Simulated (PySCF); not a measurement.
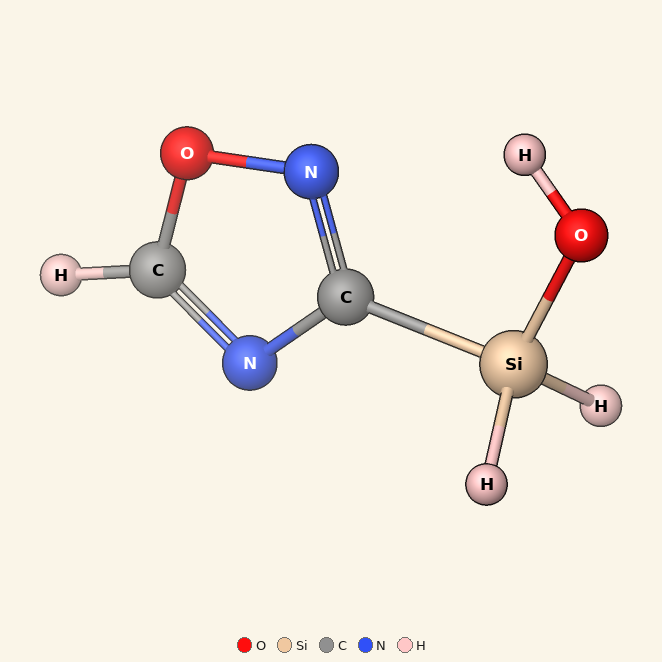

Depth is shown by fading: the farther an atom, the more it takes the colour of the background. The computed structure is the end point of a PBE0-D3(BJ)/def2-SVP optimisation. No frequency run is at hand to confirm it as a minimum.

Q: Which symmetry elements does this geometry have?

A: It has 1 mirror plane, so the point group is Cs. The group has 2 operations. The geometry is achiral, and symmetry allows a dipole moment.

Timing: the PBE0-D3(BJ)/def2-SVP geometry optimisation behind this (11 atoms in its input) took 78 s on one thread of Intel Xeon Platinum 8175M, with a peak memory of 0.51 GiB. The host was shared, so the time is rough.
